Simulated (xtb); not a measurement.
# C2H6NPSi (SMILES C#C[SiH](N)P) at GFN2-xTB

Aim: a geometry optimisation of C2H6NPSi. 

The results are computed with xtb 6.7.1.

6 further runs of the same task are left out: 6 set aside as unsound or not needed.

## (1) The system as given

C2H6NPSi has 11 atoms, charge 0, and is taken as a singlet. As SMILES, `C#C[SiH](N)P`. Geometry: relaxed at GFN2-xTB. This is one conformer, not always the lowest. The run starts from this shape.

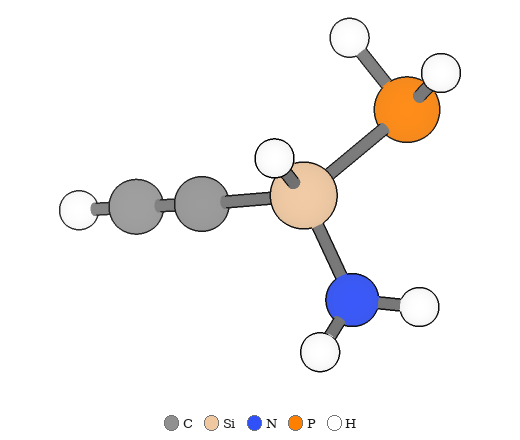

Viewed from a chosen angle; carbon grey, silicon light orange, nitrogen blue, phosphorus orange, hydrogen white.

## (2) A structure relaxation at GFN2-xTB

.CHRG

```
0
```

.UHF

```
0
```

input.xyz

```xyz
11

C      0.188480     2.357800     1.378520
C      0.190680     1.254470     0.901430
Si     0.223210    -0.421750     0.109130
N     -1.211300    -1.246710     0.569980
P      0.041140    -0.207850    -2.122640
H      0.175670     3.319210     1.806410
H      1.486270    -1.063980     0.527350
H     -1.656520    -1.897790    -0.054240
H     -1.388070    -1.479530     1.531780
H      1.097100     0.677150    -2.233960
H      0.853360    -1.291030    -2.413760
```

The run is started by

```bash
xtb -o vtight --gfn 2 -- input.xyz > run.log 2> xtb.err
```

The program printed:

```text
* xtb version 6.7.1
[...]
          :  # basis functions                  38          :
[...]
          :  # electrons                        28          :
[...]
          :  Hamiltonian                  GFN2-xTB          :
[...]
          :  net charge                          0          :
          :  unpaired electrons                  0          :
[...]
   *** convergence criteria satisfied after 13 iterations ***
[...]
   *** GEOMETRY OPTIMIZATION CONVERGED AFTER 83 ITERATIONS ***
[...]
   *** convergence criteria satisfied after 3 iterations ***
[...]
         ::                     SUMMARY                     ::
         :::::::::::::::::::::::::::::::::::::::::::::::::::::
         :: total energy             -14.437404783971 Eh    ::
         :: gradient norm              0.000102439392 Eh/a0 ::
         :: HOMO-LUMO gap              4.208270865762 eV    ::
         ::.................................................::
         :: SCC energy               -14.676504851811 Eh    ::
         :: -> isotropic ES            0.027732539911 Eh    ::
         :: -> anisotropic ES         -0.000720612683 Eh    ::
         :: -> anisotropic XC          0.010434400907 Eh    ::
         :: -> dispersion             -0.007519128654 Eh    ::
         :: repulsion energy           0.239100067841 Eh    ::
         :: add. restraining           0.000000000000 Eh    ::
         :: total charge               0.000000000000 e     ::
         :::::::::::::::::::::::::::::::::::::::::::::::::::::
[...]
        14        2.0000           -0.3711241             -10.0988 (HOMO)
        15                         -0.2164730              -5.8905 (LUMO)
[...]
     #   Z          covCN         q      C6AA      α(0)
     1   6 C        1.910    -0.076    33.187     9.304
     2   6 C        1.861    -0.110    34.187     9.444
     3  14 Si       3.544     0.499    99.191    19.192
     4   7 N        2.542    -0.389    30.098     8.148
     5  15 P        2.882    -0.292   174.047    23.706
     6   1 H        0.928     0.078     1.996     2.209
     7   1 H        0.915    -0.072     4.685     3.386
     8   1 H        0.861     0.161     1.330     1.806
     9   1 H        0.861     0.149     1.407     1.858
    10   1 H        0.977     0.035     2.510     2.476
    11   1 H        0.977     0.017     2.770     2.601
[...]
     #   Z sym  total        # sym  WBO       # sym  WBO       # sym  WBO
 ---------------------------------------------------------------------------
     1   6 C    3.974 --     2 C    2.918     6 H    0.966
     2   6 C    3.953 --     1 C    2.918     3 Si   0.911
     3  14 Si   3.890 --     4 N    1.163     2 C    0.911     5 P    0.873
                             7 H    0.851
     4   7 N    3.224 --     3 Si   1.163     9 H    0.971     8 H    0.962
     5  15 P    3.013 --    11 H    0.989    10 H    0.983     3 Si   0.873
     6   1 H    0.992 --     1 C    0.966
     7   1 H    0.995 --     3 Si   0.851
     8   1 H    0.974 --     4 N    0.962
     9   1 H    0.978 --     4 N    0.971
    10   1 H    0.999 --     5 P    0.983
    11   1 H    1.000 --     5 P    0.989
 ---------------------------------------------------------------------------
[...]
molecular dipole:
                 x           y           z       tot (Debye)
 q only:       -0.208      -0.094       0.886
   full:       -0.148      -0.001       0.747       1.936
molecular quadrupole (traceless):
[...]
          | TOTAL ENERGY              -14.437404783971 Eh   |
          | GRADIENT NORM               0.000102439392 Eh/α |
          | HOMO-LUMO GAP               4.208270865762 eV   |
           -------------------------------------------------
[...]
```

Standard error:

```text
normal termination of xtb
```

Wall time 1.5 s (1 thread of Intel Xeon at 2.50GHz (Skylake/Cascade Lake), shared host).

Steps, from the record of the run:

```
step  energy from the first frame kept (eV)
   0                                 0.0000
   4                                -0.0001
   8                                -0.0004
  12                                -0.0007
  16                                -0.0010
  20                                -0.0010
  24                                -0.0011
  28                                -0.0011
  32                                -0.0012
  36                                 0.1168
  40                                -0.0020
  44                                -0.0026
  48                                -0.0034
  52                                -0.0058
  56                                -0.0087
  60                                -0.0115
  64                                -0.0137
  68                                -0.0142
  72                                -0.0151
  76                                -0.0155
  80                                -0.0156
  82                                -0.0156
```

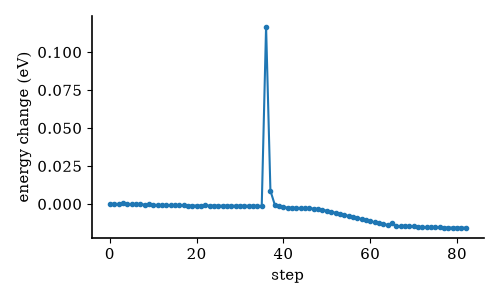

Energy along the run.

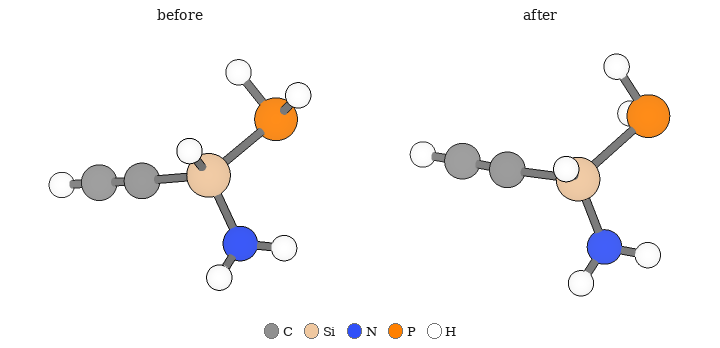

Before and after, at one scale.

After the run. Bond lengths: C1–C2 1.202 Å, C2–Si3 1.856 Å, Si3–N4 1.720 Å, Si3–P5 2.250 Å, C1–H6 1.053 Å, Si3–H7 1.475 Å, N4–H8 1.007 Å, N4–H9 1.006 Å, P5–H10 1.381 Å, P5–H11 1.382 Å. Some angles: C1–C2–Si3 176.9°, C2–Si3–N4 106.2°, C2–Si3–P5 113.9°, N4–Si3–P5 104.3°, C2–C1–H6 178.9°, C2–Si3–H7 107.1°, N4–Si3–H7 117.3°, P5–Si3–H7 108.3°, Si3–N4–H8 119.7°, Si3–N4–H9 120.1°.

## (3) Results

Level: GFN2-xTB.

| quantity | value |
| --- | --- |
| total energy at the end | -14.43740 Eh |
| dipole moment | 1.94 D |
| HOMO energy | -10.10 eV |
| LUMO energy | -5.89 eV |
| HOMO–LUMO gap | 4.21 eV |
| dispersion energy | -19.74 kJ/mol |
| mean polarisability (D4 model) | 84.1 bohr³ |

In words: At the final geometry: Bond lengths: C1–C2 1.202 Å, C2–Si3 1.856 Å, Si3–N4 1.720 Å, Si3–P5 2.250 Å, C1–H6 1.053 Å, Si3–H7 1.475 Å, N4–H8 1.007 Å, N4–H9 1.006 Å, P5–H10 1.381 Å, P5–H11 1.382 Å. Some angles: C1–C2–Si3 176.9°, C2–Si3–N4 106.2°, C2–Si3–P5 113.9°, N4–Si3–P5 104.3°, C2–C1–H6 178.9°, C2–Si3–H7 107.1°, N4–Si3–H7 117.3°, P5–Si3–H7 108.3°, Si3–N4–H8 119.7°, Si3–N4–H9 120.1°. The optimisation took 83 steps and changed the energy by -0.016 eV. Mulliken charges run from -0.39 on N4 to +0.50 on Si3.
